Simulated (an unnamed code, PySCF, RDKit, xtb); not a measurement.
# NaCNSe: from the formula to a structure, part 2 of 2

Given the formula NaCNSe and nothing else, which arrangement of the atoms is the most stable in the gas at 298.15 K, and what are its properties?

xtb, the unnamed code and PySCF; isolated molecules. Earlier steps stand in the parts before.

## 12. Density, orbitals and dipole (PBE0/def2-TZVPD)

File input.yaml:

```yaml
crystal:
  periodic: [false, false, false]
  atoms:
    - {symbol: C, position_ang: [-3.120510, 0.324517, -1.217298]}
    - {symbol: N, position_ang: [-2.118162, 0.387112, -1.862196]}
    - {symbol: Na, position_ang: [-2.987988, -1.960892, -1.826661]}
    - {symbol: Se, position_ang: [-4.649142, -0.142086, -0.318567]}
basis:
  gaussian:
    orbitals: def2-TZVPD
hamiltonian:
  xc: {name: PBE0}
output: {forces: true, orbitals: {seedname: orbitals}}
```

On the command line:

```
$ dft run input.yaml --threads 1 --pin off --max-ram 2610MiB --events-out events.jsonl --progress --plain --runs-dir runs
```

What it wrote, cut to the lines that bear on the results:

```text
Warning: RAYON_NUM_THREADS=1 ignored (pool sized by the plan → 1); use --threads N
Functional definition: PBE0
  name "PBE0"
[...]
1136 factors; their error is unknown
[...]
mean field -72281.29376273 eV, -2656.2885517598 hartree, gradient 1.1e-5 eV, S^2 0.000000; 0 other end points of the search recorded, 0 dependent functions left out
[...]
reference -72281.29380649 eV, -2656.2885533679 hartree; 29, 29 occupied and 137, 137 virtual orbitals, 1136 factors
Total energy: -72281.29380649 eV, -2656.2885533679 hartree
Atom 0 at    -3.120510     0.324517    -1.217298 Å, force     1.444384    -0.080161    -0.968141 eV/Å
Atom 1 at    -2.118162     0.387112    -1.862196 Å, force    -2.042203    -0.162624     1.305863 eV/Å
Atom 2 at    -2.987988    -1.960892    -1.826661 Å, force    -0.022031     0.100791     0.037525 eV/Å
Atom 3 at    -4.649142    -0.142086    -0.318567 Å, force     0.619850     0.141994    -0.375247 eV/Å
Dipole moment:     0.218767    -1.519779    -0.491148 e Å
```

It took 24 s on 1 thread of AMD EPYC (Zen 3), shared host.

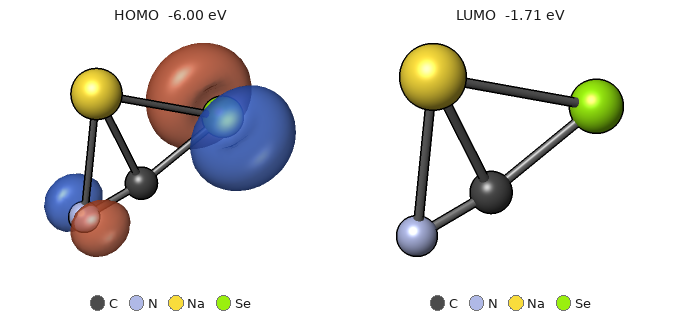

Frontier orbitals of this run, surfaces at ±0.2 Å^-3/2.

## 13. Frequencies after a tight-binding relaxation (GFN2-xTB)

File start.xyz:

```xyz
4
c310a
C     -3.120510     0.324517    -1.217298
N     -2.118162     0.387112    -1.862196
Na    -2.987988    -1.960892    -1.826661
Se    -4.649142    -0.142086    -0.318567
```

On the command line:

```
$ xtb start.xyz --gfn 2 --ohess tight
```

What it wrote, cut to the lines that bear on the results:

```text
* xtb version 6.7.1
[...]
          :  # basis functions                  22          :
[...]
          :  # electrons                        16          :
[...]
          :  Hamiltonian                  GFN2-xTB          :
[...]
          :  net charge                          0          :
          :  unpaired electrons                  0          :
[...]
   *** convergence criteria satisfied after 14 iterations ***
[...]
   *** GEOMETRY OPTIMIZATION CONVERGED AFTER 14 ITERATIONS ***
[...]
   *** convergence criteria satisfied after 3 iterations ***
[...]
         ::                     SUMMARY                     ::
         :::::::::::::::::::::::::::::::::::::::::::::::::::::
         :: total energy              -8.461178673418 Eh    ::
         :: gradient norm              0.000120972759 Eh/a0 ::
         :: HOMO-LUMO gap              0.779384455858 eV    ::
         ::.................................................::
         :: SCC energy                -8.576194701875 Eh    ::
         :: -> isotropic ES            0.079319891091 Eh    ::
         :: -> anisotropic ES          0.005911280007 Eh    ::
         :: -> anisotropic XC          0.009385654082 Eh    ::
         :: -> dispersion             -0.002130671504 Eh    ::
         :: repulsion energy           0.115016028458 Eh    ::
         :: add. restraining           0.000000000000 Eh    ::
         :: total charge               0.000000000002 e     ::
         :::::::::::::::::::::::::::::::::::::::::::::::::::::
[...]
         8        2.0000           -0.3545275              -9.6472 (HOMO)
         9        0.0000           -0.3258857              -8.8678 (LUMO)
[...]
     #   Z          covCN         q      C6AA      α(0)
     1   6 C        2.616     0.147    24.801     8.145
     2   7 N        1.626    -0.385    30.553     8.143
     3  11 Na       1.612     0.706    68.117    26.709
     4  34 Se       1.180    -0.467   243.296    27.321
[...]
molecular dipole:
                 x           y           z       tot (Debye)
 q only:        1.554      -2.689      -1.636
   full:        1.221      -2.919      -1.469       8.868
molecular quadrupole (traceless):
[...]
          | TOTAL ENERGY               -8.461178673418 Eh   |
          | TOTAL ENTHALPY             -8.446541413077 Eh   |
          | TOTAL FREE ENERGY          -8.482203907200 Eh   |
          | GRADIENT NORM               0.000120923837 Eh/α |
[...]
```

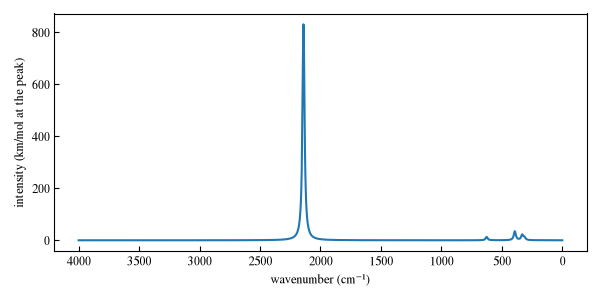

Harmonic infrared spectrum, unscaled, lines broadened by 10 cm⁻¹.

## 14. Electronic excitations (TD-CAM-B3LYP/def2-SVPD)

An in-house driver calls PySCF's response routines at TD-CAM-B3LYP/def2-SVPD; it has no typed input.

What it wrote:

```text
coarse grid: 23744 points
cycle   1  E = -2656.3523019752  dE = -6.602e-01  |g| = 4.205e-01  |ddm| = 2.489e+00
cycle   2  E = -2656.2830094741  dE =  6.929e-02  |g| = 7.359e-01  |ddm| = 1.196e+00
cycle   3  E = -2656.3971587236  dE = -1.141e-01  |g| = 5.398e-02  |ddm| = 6.727e-01
cycle   4  E = -2656.3979453407  dE = -7.866e-04  |g| = 3.225e-02  |ddm| = 1.147e-01
cycle   5  E = -2656.3982197275  dE = -2.744e-04  |g| = 9.371e-03  |ddm| = 4.650e-02
cycle   6  E = -2656.3982421848  dE = -2.246e-05  |g| = 1.137e-03  |ddm| = 1.438e-02
cycle   7  E = -2656.3982429028  dE = -7.180e-07  |g| = 4.575e-04  |ddm| = 4.034e-03
final grid: 46592 points
cycle   8  E = -2656.3981825105  dE = -7.987e-08  |g| = 3.713e-04  |ddm| = 1.804e-03
cycle   9  E = -2656.3981825106  dE = -1.091e-10  |g| = 3.892e-04  |ddm| = 8.831e-04
cycle  10  E = -2656.3981825496  dE = -3.896e-08  |g| = 9.559e-05  |ddm| = 4.228e-04
cycle  11  E = -2656.3981825514  dE = -1.866e-09  |g| = 2.920e-05  |ddm| = 9.899e-05
cycle  12  E = -2656.3981825516  dE = -2.201e-10  |g| = 1.240e-05  |ddm| = 5.686e-05
converged SCF energy = -2656.3981825516

Static polarisability (au): isotropic 57.432, principal 45.032 52.694 74.569

Singlet excitations
state   eV       nm        f      main configurations
  1   3.4473    359.7   0.00610   H->L 0.94
  2   3.7849    327.6   0.04530   H-1->L 0.95
  3   4.8484    255.7   0.00231   H->L+4 0.46, H->L+5 0.21, H->L+3 0.17
  4   5.2832    234.7   0.01021   H->L+1 0.81, H->L+8 0.10
  5   5.3390    232.2   0.00889   H-1->L+4 0.39, H-1->L+3 0.18, H-1->L+2 0.09
  6   5.4528    227.4   0.04189   H->L+2 0.65, H->L+5 0.22
  7   5.5559    223.2   0.00611   H-1->L+1 0.82, H-1->L+8 0.13
  8   5.6919    217.8   0.00034   H->L+3 0.22, H->L+2 0.20, H->L+5 0.20

Triplet excitations (Tamm-Dancoff, eV): 3.3979 3.6348 4.4252
```

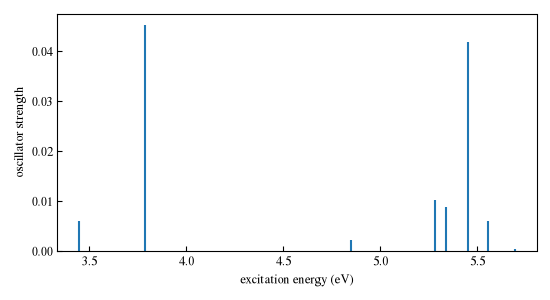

Vertical excitations as sticks.

The roots found:

```csv
excited state,energy (eV),strength
1,3.447,0.0061
2,3.785,0.0453
3,4.848,0.0023
4,5.283,0.0102
5,5.339,0.0089
6,5.453,0.0419
7,5.556,0.0061
8,5.692,0.0003
```

## 15. NMR shieldings (GIAO PBE0/pcSseg-1)

An in-house driver calls PySCF's response routines at GIAO PBE0/pcSseg-1; it has no typed input.

What it wrote:

```text
coarse grid: 23744 points
cycle   1  E = -2655.9409826614  dE = -7.372e-01  |g| = 7.174e-01  |ddm| = 2.214e+00
cycle   2  E = -2655.8420718481  dE =  9.891e-02  |g| = 8.353e-01  |ddm| = 7.860e-01
cycle   3  E = -2655.9323853154  dE = -9.031e-02  |g| = 4.574e-01  |ddm| = 7.807e-01
cycle   4  E = -2655.9801828315  dE = -4.780e-02  |g| = 3.245e-02  |ddm| = 3.237e-01
cycle   5  E = -2655.9803081260  dE = -1.253e-04  |g| = 1.251e-02  |ddm| = 3.452e-02
cycle   6  E = -2655.9803517044  dE = -4.358e-05  |g| = 4.703e-03  |ddm| = 1.735e-02
cycle   7  E = -2655.9803570514  dE = -5.347e-06  |g| = 8.796e-04  |ddm| = 5.770e-03
final grid: 46592 points
cycle   8  E = -2655.9803013199  dE =  3.865e-08  |g| = 1.136e-03  |ddm| = 2.201e-03
cycle   9  E = -2655.9803010173  dE =  3.026e-07  |g| = 1.634e-03  |ddm| = 2.702e-03
cycle  10  E = -2655.9803015428  dE = -5.255e-07  |g| = 1.760e-04  |ddm| = 1.663e-03
cycle  11  E = -2655.9803015502  dE = -7.425e-09  |g| = 5.578e-05  |ddm| = 1.902e-04
cycle  12  E = -2655.9803015509  dE = -7.267e-10  |g| = 1.660e-05  |ddm| = 4.713e-05
converged SCF energy = -2655.9803015509

GIAO shielding tensors (ppm)
atom      isotropic    diamagn.    paramagn.     s11        s22        s33       span
  0 C       33.351     260.265    -226.914   -101.056    -91.131    292.239    393.295
  1 N      -49.081     334.415    -383.497   -249.800   -246.916    349.473    599.273
  2 Na     573.342     627.041     -53.698    558.000    570.831    591.196     33.195
  3 Se    2158.089    3000.342    -842.253   1652.883   1797.404   3023.980   1371.097
```

Isotropic shieldings (absolute, not shifts; non-relativistic, which misses 10 ppm and more beside bromine and heavier atoms):

```
atoms  shielding (ppm)
   C1             33.4
   N2            -49.1
  Na3            573.3
  Se4           2158.1
```

## 16. The cation at the same geometry (PBE0/def2-TZVPD)

input.yaml: that of step 12 with these lines changed.

```diff
@@ -8,6 +8,5 @@
 basis:
-  gaussian:
-    orbitals: def2-TZVPD
-hamiltonian:
-  xc: {name: PBE0}
-output: {forces: true, orbitals: {seedname: orbitals}}
+  gaussian: {orbitals: def2-TZVPD}
+total_charge: 1
+magnetization: {spin_polarized: true, initial_magnetization: 1}
+hamiltonian: {xc: {name: PBE0}}
```

On the command line:

```
$ dft run input.yaml --threads 1 --pin off --max-ram 2610MiB --events-out events.jsonl --progress --plain --runs-dir runs
```

What it wrote:

```text
Warning: RAYON_NUM_THREADS=1 ignored (pool sized by the plan → 1); use --threads N
[... 2 set-up lines as earlier in the session ...]
  parameter a = 0.25
  parameter kappa = 0.804
  parameter beta = 0.06672455060314922
  exchange = (1 - a)*pbe_x(kappa = kappa, mu = beta*pi^2/3) + a*exact_x
  correlation = pbe_c(beta = beta)
1136 factors; their error is unknown
mean field evaluation 1: about -72243.7070 eV, gradient 7.7e1 eV
mean field evaluation 2: about -71982.4683 eV, gradient 1.6e2 eV
mean field evaluation 4: about -72269.8237 eV, gradient 2.7e1 eV
mean field evaluation 8: about -72272.7990 eV, gradient 1.9e-1 eV
mean field evaluation 16: about -72273.1189 eV, gradient 2.7e-3 eV
mean field evaluation 32: about -72273.0211 eV, gradient 5.2e-1 eV
mean field -72273.11887241 eV, -2655.9881300815 hartree, gradient 1.5e-5 eV, S^2 0.765856; 2 other end points of the search recorded, 0 dependent functions left out
reference -72273.11890015 eV, -2655.9881311012 hartree; 29, 28 occupied and 137, 138 virtual orbitals, 1136 factors
Total energy: -72273.11890015 eV, -2655.9881311012 hartree
```

Wall time 78 s (1 thread of AMD EPYC (Zen 3), shared host); peak memory 0.74 GiB.

Difference from the parent: 8.17 eV.

## 17. The anion at the same geometry (PBE0/def2-TZVPD)

input.yaml: that of step 16 with these lines changed.

```diff
@@ -8,5 +8,11 @@
 basis:
-  gaussian: {orbitals: def2-TZVPD}
-total_charge: 1
-magnetization: {spin_polarized: true, initial_magnetization: 1}
-hamiltonian: {xc: {name: PBE0}}
+  gaussian:
+    orbitals: def2-TZVPD
+total_charge: -1
+magnetization:
+  spin_polarized: true
+  initial_magnetization: 1
+hamiltonian:
+  xc: pbe0
+scf:
+  lower_state_search: "off"
```

On the command line:

```
$ dft run input.yaml --threads 1 --pin off --max-ram 2610MiB --events-out events.jsonl --progress --plain --runs-dir runs
```

What it wrote, cut to the lines that bear on the results:

```text
Warning: RAYON_NUM_THREADS=1 ignored (pool sized by the plan → 1); use --threads N
[... 2 set-up lines as earlier in the session ...]
[...]
1136 factors; their error is unknown
[...]
mean field -72282.09564154 eV, -2656.3180202623 hartree, gradient 7.5e-6 eV, S^2 0.750110; 0 other end points of the search recorded, 0 dependent functions left out
reference -72282.09570548 eV, -2656.3180226123 hartree; 30, 29 occupied and 136, 137 virtual orbitals, 1136 factors
Total energy: -72282.09570548 eV, -2656.3180226123 hartree
Checks for a lower state left out: stability, starts, cluster_reference, orbital_swaps, neighbouring_geometries, increment
```

It took 21 s on 1 thread of AMD EPYC (Zen 3), shared host.

Parent less the species with the added electron: 0.80 eV.

## 18. The triplet at the same geometry (PBE0/def2-TZVPD)

File input.yaml:

```yaml
crystal:
  periodic: [false, false, false]
  atoms:
    - symbol: C
      position_ang: [-3.120510, 0.324517, -1.217298]
    - symbol: N
      position_ang: [-2.118162, 0.387112, -1.862196]
    - symbol: Na
      position_ang: [-2.987988, -1.960892, -1.826661]
    - symbol: Se
      position_ang: [-4.649142, -0.142086, -0.318567]
basis:
  gaussian:
    orbitals: def2-TZVPD
hamiltonian:
  xc: {name: PBE0}
magnetization:
  spin_polarized: true
  initial_magnetization: 2
```

On the command line:

```
$ dft run input.yaml --threads 1 --pin off --max-ram 2610MiB --events-out events.jsonl --progress --plain --runs-dir runs
```

What it wrote, cut to the lines that bear on the results:

```text
Warning: RAYON_NUM_THREADS=1 ignored (pool sized by the plan → 1); use --threads N
[... 7 set-up lines as earlier in the session ...]
1136 factors; their error is unknown
mean field evaluation 1: about -72263.2503 eV, gradient 5.1e1 eV
mean field evaluation 2: about -72070.1703 eV, gradient 1.4e2 eV
mean field evaluation 4: about -72275.7942 eV, gradient 1.8e1 eV
mean field evaluation 8: about -72277.3626 eV, gradient 3.8e-1 eV
mean field evaluation 16: about -72277.6845 eV, gradient 2.6e-3 eV
mean field evaluation 32: about -72277.6845 eV, gradient 3.0e-5 eV
mean field -72277.68447096 eV, -2656.1559127335 hartree, gradient 8.4e-6 eV, S^2 2.013480; 5 other end points of the search recorded, 0 dependent functions left out
reference -72277.68451818 eV, -2656.1559144688 hartree; 30, 28 occupied and 136, 138 virtual orbitals, 1136 factors
Total energy: -72277.68451818 eV, -2656.1559144688 hartree
```

Wall time 1.7 min (1 thread of AMD EPYC (Zen 3), shared host); peak memory 0.74 GiB.

It lies 3.61 eV above the singlet.

## 19. Stability of the closed-shell solution (PBE0/def2-SVP)

File input.xyz:

```xyz
4

C     -3.120510     0.324517    -1.217298
N     -2.118162     0.387112    -1.862196
Na    -2.987988    -1.960892    -1.826661
Se    -4.649142    -0.142086    -0.318567
```

File job.py:

```python
from pyscf import gto, dft

mol = gto.M(
    atom='input.xyz',
    max_memory=1860,
    basis='def2-svp',
    verbose=3,
)

calc0 = dft.RKS(mol, xc='pbe0')
calc0 = calc0.density_fit(auxbasis='def2-universal-jkfit')
calc0.grids.level = 3
calc0.max_cycle = 100
calc0.kernel()
if not calc0.converged:
    calc0 = calc0.newton().run(calc0.mo_coeff, calc0.mo_occ)

etot = calc0.e_tot
print(f'total energy: {etot:.8f} hartree')
mo_i, mo_e, stable_i, stable_e = calc0.stability(internal=True, external=True, return_status=True)
print('stable: internal', stable_i, 'external', stable_e)
```

On the command line:

```
$ OMP_NUM_THREADS=1 python job.py
```

What it wrote:

```text
converged SCF energy = -2655.82618711169
total energy: -2655.82618711 hartree
<class 'pyscf.df.df_jk.DFRKS'> wavefunction is stable in the internal stability analysis
<class 'pyscf.df.df_jk.DFRKS'> wavefunction is stable in the real -> complex stability analysis
<class 'pyscf.df.df_jk.DFRKS'> wavefunction is stable in the RHF/RKS -> UHF/UKS stability analysis
stable: internal True external True
```

## 20. What came out

This closing draws on all 2 parts.

| quantity | value |
| --- | --- |
| lowest structure found | [N]1[C]2[Se][Na]12 ‡, singlet, Cs |
| next finalist | [Na][N]=C=[Se], singlet, 5.5 kcal/mol higher in G |
| share at equilibrium, among the finalists | 100.0 % |
| funnel | 14 starts, 8 minima at GFN2-xTB, 7 screening runs, 3 relaxed, 3 ranked |
| harmonic wavenumbers, lowest and highest (BLYP-D3(BJ)/def2-SVP) | 102 and 2034 cm⁻¹ |
| rotational constants, same geometry | 0.2526, 0.09129, 0.06706 cm⁻¹ |
| dipole moment (PBE0/def2-TZVPD) | 7.74 D |
| HOMO energy (PBE0/def2-TZVPD) | -6.00 eV |
| LUMO energy (PBE0/def2-TZVPD) | -1.71 eV |
| HOMO–LUMO gap (PBE0/def2-TZVPD) | 4.30 eV |
| lowest excitation (TD-CAM-B3LYP/def2-SVPD) | 3.45 eV (f = 0.006) |
| strongest of the states computed, same level | 3.78 eV (f = 0.045) |
| lowest triplet excitation, same level, Tamm-Dancoff | 3.40 eV |
| vertical ionisation energy | 8.17 eV |
| vertical electron affinity | 0.80 eV |
| vertical triplet less singlet | +3.61 eV |

What this shows: The search ends on `[N]1[C]2[Se][Na]12` ‡. The next finalist is drawn with the same bonds, or is the same ion pair with the metal elsewhere. BLYP-D3(BJ)/def2-SVP, HF/def2-TZVPP and MP2/def2-TZVPP already put its bonding pattern lowest among the structures in one piece. Lowest found is not proven lowest: the search is finite, and each finalist counts with one conformer. Bonds to the alkali or alkaline-earth atom are largely ionic, and its place along soft bends is ill-defined.

‡ marks the bonded skeleton alone, with all bonds drawn single: no Lewis structure was assigned that passes a check against the bond lengths.
